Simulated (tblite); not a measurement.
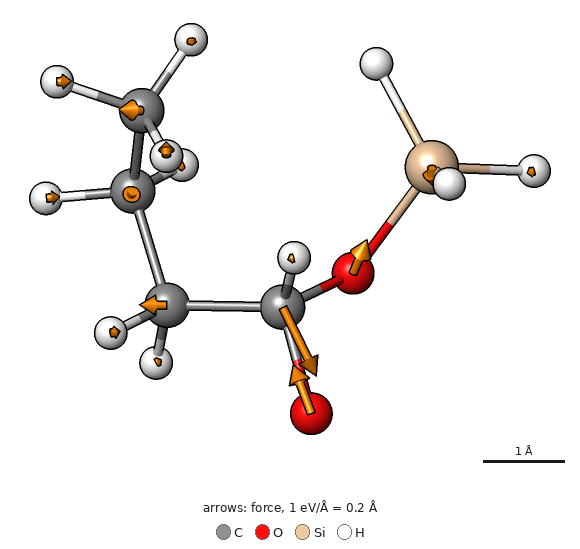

Starting geometry of C4H11O2Si (multiplicity 2) with the computed forces as orange arrows. Style: ball-and-stick. Shown face on.

Method: GFN2-xTB geometry optimisation, gas phase (tblite). 

What follows when this structure is relaxed?

It isn't relaxed: the largest force vector, on a C atom, is 4.82 eV/Å. The final displacements have little in common with the starting forces (cosine between the two patterns 0.14). An H atom moves most after the best rigid fit: 3.27 Å. By element the largest moves are H 3.27 Å, O 1.30 Å, Si 1.00 Å, C 0.90 Å. Near-neighbour distances that change, for instance: O–Si 3.490 → 2.672 Å, C–O 1.416 → 1.282 Å, C–C 1.506 → 1.594 Å, O–Si 1.722 → 1.644 Å. Among the angles between lasting bonds that change: C–C–H 112.2° → 101.7°, O–Si–H 107.1° → 97.5°, O–C–H 104.9° → 112.8°. Among other motions, groups turn about C–O by about 125°, C–C by about 65°, O–Si by about 25°. Over 226 geometry steps the energy falls by 29.1 kcal/mol. The run took 1.6 s on 1 thread of Arm Neoverse V1, with other jobs on the host.
